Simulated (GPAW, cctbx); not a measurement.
# What bonds do to a routine refinement of Be

Be (space group P6₃/mmc, No. 194), with a = 2.273 Å and c = 3.577 Å. X-ray intensities were simulated from a density by PBE in GPAW (a 450 eV cutoff and 12 × 12 × 7 k-points), with known thermal motion and noise (60,000 counts for the strongest reflection, and 0.5 % on top), and then refined in cctbx with spherical atoms, as is usual. The goodness of fit tells how far the misfit exceeds the noise, for three ranges of the data; d is the spacing of the reflecting planes.

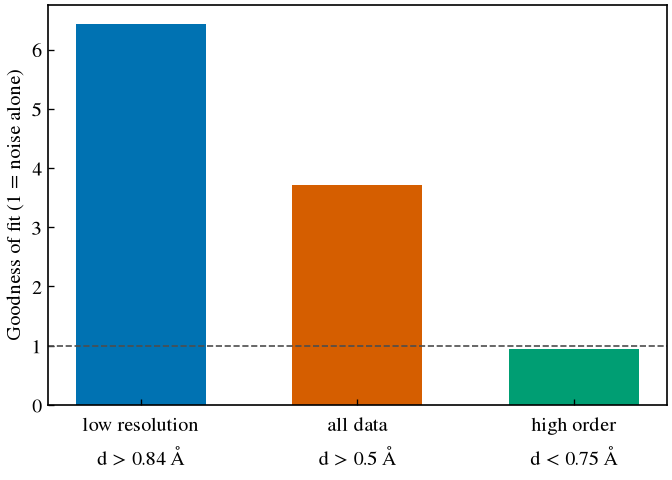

With the low-resolution data alone the goodness of fit is 6.4, with the high-order data 0.9. The shared and shifted outer electrons show at low angles; at high angles the cores do nearly all of the scattering, and they stay spherical. In all three fits the displacement parameters stay within 5 % or three standard uncertainties of the true ones.

Measured cost of the runs behind these results (Be), on shared hosts:

| program | run | level | atoms | k-mesh | cutoff | hardware | runs | wall time |
| --- | --- | --- | --- | --- | --- | --- | --- | --- |
| GPAW | SCF and density | PBE | 2 | 12×12×7 | 450 eV | 8 MPI ranks of Arm Neoverse V2 | 1 | 3.2 s |
| cctbx | simulated reflections | – | – | – | – | 1 thread of Arm Neoverse V2 | 1 | 0.23 s |
| cctbx | refinement | – | – | – | – | 1 thread of Arm Neoverse V2 | 3 | 0.36 to 0.37 s each |

Each time is that of one step. Some steps read the files of earlier runs, which need not all be listed here.
